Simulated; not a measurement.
# SbB2N: Wannier-function calculation

- system: SbB2N (P-4m2, 4 atoms in the cell)
- method: DFT, PBE, plane waves, PAW, no spin polarisation

The structure was built on a prototype by a generator; it need not be a known phase. The geometry comes from this level: r2SCAN.

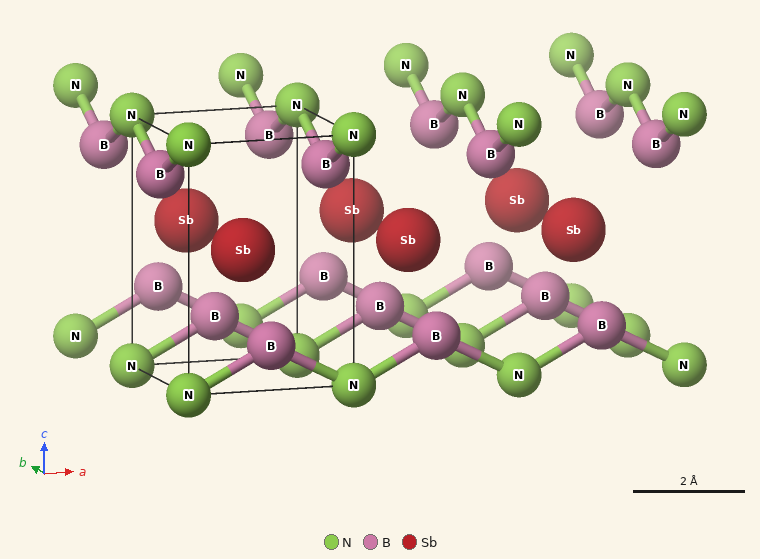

Figure 1. The input geometry (ball-and-stick view of the cell of the calculation, repeated 3 × 2 × 1, seen slightly off an axis).

Input:
```yaml
crystal:
  lattice:
    - [3.1563140651, 0.0, 0.0]
    - [0.0, 3.1563140651, 0.0]
    - [0.0, 0.0, 4.6016431928]
  atoms:
    - { symbol: "N", position: [0.0, 0.0, 0.0] }
    - { symbol: B, position: [0.0, 0.5, 0.8226586167] }
    - { symbol: Sb, position: [0.5, 0.5, 0.5] }
    - { symbol: B, position: [0.5, 0.0, 0.1773413833] }
kpoints:
  mp_grid: { grid: [6, 6, 4] }
  band_path:
    path:
      - [[0.0, 0.0, 0.0], [-3.580137912269e-50, 0.5, 2.55360686058e-34], [0.5, 0.5, 4.712485504952e-19], [0.0, 0.0, 0.0], [1.057338360576e-35, -1.326932849128e-50, 0.5], [-4.75267992914e-36, 0.5, 0.5], [0.5, 0.5, 0.5], [1.057338360576e-35, -1.326932849128e-50, 0.5]]
      - [[-3.580137912269e-50, 0.5, 2.55360686058e-34], [-4.75267992914e-36, 0.5, 0.5]]
      - [[0.5, 0.5, 4.712485504952e-19], [0.5, 0.5, 0.5]]
    npoints: 10
hamiltonian:
  xc: pbe
scf:
  occupations: { method: fermi_dirac, width: 0.02 }
  n_extra_bands: 6
output:
  forces: false
  stress: false
  eigenvalues: true
  wannier:
    kmesh: [3, 3, 3]
    projections: [{ species: "N", l: p, shell: 2 }]
    minimise: true
    write_hr: true
    conv_tol: 1.0e-08
    max_iter: 1000
```

File wannier.win:
```
! dft wannier90 interface
! projections by site (counted from 0) and shell: 0 2P
! states of the run's bands (counted from 1): combinations of 7-11
! their least projectability: 0.5190
num_bands = 3
num_wann  = 3
num_iter  = 2000
conv_tol = 1e-8
conv_window = 5
guiding_centres = true
write_hr = true

begin unit_cell_cart
Ang
             3.1563140651                      0.0                      0.0
                      0.0             3.1563140651                      0.0
                      0.0                      0.0             4.6016431928
end unit_cell_cart

begin atoms_frac
N                        0.0                      0.0                      0.0
B                        0.0                      0.5             0.8226586167
Sb                       0.5                      0.5                      0.5
B                        0.5                      0.0             0.1773413833
end atoms_frac

mp_grid = 3 3 3
```

Hardware: 4 threads of Arm Neoverse N1, 16 GiB of memory available, shared host.

Command:
```bash
dft run input.yaml --threads 4 --pin off --max-ram 3686MiB --backend cpu --events-out ev --progress --plain --runs-dir out
```

Output:
```
scf.n_extra_bands = 6 over 13 filled bands (N_el = 26.0): the run solves 19 bands
Engine: dft, aarch64-unknown-linux-gnu
Pseudopotentials: kind: paw
Pseudopotential: N, paw, valence charge 5, recommended cutoff 420 eV (normal), N.paw
Pseudopotential: B, paw, valence charge 3, recommended cutoff 420 eV (normal), B.paw
Pseudopotential: Sb, paw, valence charge 15, recommended cutoff 420 eV (normal), Sb.paw
Functional definition: PBE
  parameter kappa = 0.804
  parameter beta = 0.06672455060314922
  exchange = pbe_x(kappa = kappa, mu = beta*pi^2/3)
  correlation = pbe_c(beta = beta)
Crystal: 4 atoms, lattice volume = 45.843 Å³
Basis set: ecut = 420 eV, 903 PW (Γ)
Bands: 19, of which v1, the nominal top of the filled ones, is band 13 counted from 1 (12 counted from 0)
Symmetry: 8 space group operations
Space group: P-4m2 (ITA 115), of the structure as read, at distance tolerance 3.6e-5 Å
k-points: 30 of 144 (time reversal used)
Non-local potential: N, projectors of the file, l = 0: 2, l = 1: 2, l = 2: 1
Non-local potential: B, projectors of the file, l = 0: 2, l = 1: 2, l = 2: 1
Non-local potential: Sb, projectors of the file, l = 0: 2, l = 1: 2, l = 2: 2, l = 3: 2
PAW form: soft (Blöchl's): semilocal exchange-correlation on the pseudo side does not see the compensation charge
PAW one-centre angular grid: N, 110 points (default); XC on 64 Gauss nodes
PAW one-centre angular grid: B, 110 points (default); XC on 64 Gauss nodes
PAW one-centre angular grid: Sb, 590 points (default); XC on 64 Gauss nodes
Initial density: superposition of atomic densities (neutral atoms: chi_scale 0, normalization atom), corrected by the library's trained network
Initial wavefunctions: pseudopotential atomic-orbital guess
Functional: x = pbe(κ = 0.804, μ = 0.2195149727645171), c = pbe(β = 0.06672455060314922)
SCF iter   1: F=—  HF=-7177.329437 eV  |F-HF|=—  |Δ(HF+E_count)|=         —  Δρ=1.06e-2  dr2=5.55e-2  ethr=1.77e-3  ⟨swp⟩=6.0  Hψ=3042  notcnv=0
preconditioner: auto → none  [insulator: Δε(μ)=0.151 eV  Ē_g=11.988 eV  σ=0.020 eV  W_gap=0.83  n_scr=14 (ndim 8)  ℏωp=21.9 eV  f_vac=0.000  D(μ)=0.59/eV (n_scr^D=2)  ε∞_Penn≈4.3]
SCF iter   2: F=—  HF=-7177.317795 eV  |F-HF|=—  |Δ(HF+E_count)|=   1.16e-2  Δρ=3.65e-3  dr2=5.35e-3  ethr=2.14e-4  ⟨swp⟩=2.6  Hψ=1171  notcnv=0  defer=39
SCF iter   3: F=—  HF=-7177.317619 eV  |F-HF|=—  |Δ(HF+E_count)|=   1.76e-4  Δρ=8.23e-4  dr2=1.90e-4  ethr=2.06e-5  ⟨swp⟩=2.3  Hψ=853  notcnv=0  defer=39
SCF iter   4: F=—  HF=-7177.317704 eV  |F-HF|=—  |Δ(HF+E_count)|=   8.53e-5  Δρ=1.85e-4  dr2=1.09e-5  ethr=7.30e-7  ⟨swp⟩=2.2  Hψ=757  notcnv=0  defer=39
SCF iter   5: F=—  HF=-7177.317712 eV  |F-HF|=—  |Δ(HF+E_count)|=   7.70e-6  Δρ=4.49e-5  dr2=8.59e-7  ethr=4.20e-8  ⟨swp⟩=2.4  Hψ=837  notcnv=0  defer=39
SCF iter   6: F=-7177.317712 eV  HF=-7177.317712 eV  |F-HF|=1.71e-8  |Δ(HF+E_count)|=   2.82e-7  Δρ=7.47e-6  dr2=2.04e-8  ethr=3.85e-10  ⟨swp⟩=7.0  Hψ=2055  notcnv=0
SCF 1 converged in 6 iterations: F = -7177.317712 eV  dr2 = 2.04e-8
  greatest PAW one-centre occupation: 0.996 electrons in one spin orbital (limit 2), on the Sb atom at site 2 (counted from 0), in its partial waves of l = 2
NSCF: frozen V_eff on 93 k-points
NSCF: frozen V_eff on 9 k-points
the Wannier pass solved 9 of the 27 points of its mesh, and has the states at the others by symmetry: states obtained by the crystal's operations at points that were solved too leave a residual of 2.75e-13 eV (read by the count's bands and the next), within 8.33e-6 eV
SCF converged after 6 iterations
Free energy (F): -7177.317712 eV
Harris-Foulkes:  -7177.317712 eV  (|F-HF|=1.71e-8)
Internal energy: -7177.317099 eV  (E = F + TS)
E sigma→0 (E₀):  -7177.317406 eV
Entropy (-TS):   -0.000613 eV (-0.153 meV/atom)
Fermi energy:    12.402217 eV
--- Per-component energies (eV) ---
  E_band       = -97.250405
  E_kinetic    = 431.838739
  E_local      = -1688.527024  (includes V_loc(G=0)·N_el)
  E_nonlocal   = 432.791942
  E_hartree    = 748.896995
  E_xc         = -261.426037
  E_vxc        = -247.449604  (∫ρ·V_xc dr)
  E_paw        = -4862.228723  (= ΣΔE_a)
  E_vpaw       = -523.699373  (= ΣTr[D̂ρ^β])
  E_aug_tail   = 0.000084  (compensation charges beyond the density's cutoff)
  E_ewald      = -1978.663075
  E_smearing   = -0.000613  (= −TS)
  E_closure    = 0.000000  (closes the sum)
  Σ components = -7177.317712   (vs F -7177.317712, Δ=0.00e0)
--- Band table (eV; the first three rows and the last of 30) ---
  k-point 0: bands = ["-17.2363", "-17.0319", "-17.0293", "-17.0293", "-17.0242", "-5.8153", "-0.4430", "2.9398", "6.0228", "6.0228", "10.9760", "11.4752", "12.7874", "12.7874", "13.9767", "16.0660", "16.0660", "16.3678", "17.2004"]
  k-point 1: bands = ["-17.2364", "-17.0319", "-17.0297", "-17.0297", "-17.0225", "-5.6483", "-1.3283", "4.2877", "6.1437", "6.1437", "9.4843", "12.0499", "12.0499", "12.2320", "14.0125", "16.3183", "17.0374", "17.0374", "18.0592"]
  k-point 2: bands = ["-17.2364", "-17.0319", "-17.0301", "-17.0301", "-17.0207", "-5.4459", "-2.0143", "5.9174", "6.2771", "6.2771", "7.9584", "11.4807", "11.4807", "12.5764", "13.8587", "17.2207", "17.9313", "17.9313", "18.6943"]
  k-point 29: bands = ["-17.1273", "-17.0846", "-17.0846", "-16.9906", "-16.9415", "-3.8703", "3.2759", "3.2759", "3.5639", "5.8638", "5.8638", "5.9776", "6.3325", "16.0425", "16.3873", "16.3873", "17.5730", "18.7096", "20.2257"]
Wannier search: line search 1 of at most 1000: gauge-dependent spread (as the search counts it) 0.3519484 Å², largest recent change 6.4e-3 Å² and fall left 5.9e-5 Å² against conv_tol 1.0e-8 Å², 0 stops escaped
```

File wannier.spreads.toml:
```
omega_i_ang2 = 8.092347796639967
omega_d_ang2 = 0.014874540857253345
omega_od_ang2 = 0.33696249627640573
omega_total_ang2 = 8.444184833773626
least_projectability = 0.5189635069733414
b_vectors_match_mmn = true
n_iter = 8
converged = true
rejected_fitted_steps = 0

[[wannier]]
r = [-0.000000000029605144117838214, -0.000000000011864337416323134, 0.23063134752898104]
spread = 2.218819293970302

[[wannier]]
r = [0.00000000003088014811670953, 0.000000000007254908986651222, -0.23063134752404385]
spread = 2.2188192939740574

[[wannier]]
r = [-0.00000000002965350884856339, -0.000000000024414274266533124, -0.00000000004486844378184462]
spread = 4.00654624582925

[[curvature_check]]
after_line_search = 8
omega_tilde_before_ang2 = 0.3518370371336591
krylov_steps = 15
lowest_ritz_value_ang2 = 0.3516293794866184
residual_ang2 = 2.6835996291093018e-9
settled = true
outcome = "no-negative-curvature"
```

Results in brief:

| quantity | value |
| --- | --- |
| outcome | converged |
| space group (tolerance 0.01 Å) | P-4m2 (115) |
| electrons treated | 26 |
| free energy | −7177.3177 eV |
| total spread of the Wannier functions | 8.444 Å² |
| Fermi energy | 12.402 eV |
| band gap | none (metallic) |
| wall time | 3.1 s (CPU time 11 s) |
| peak memory | 0.33 GiB |

Notes:

Settings chosen away from the usual ones: mesh.
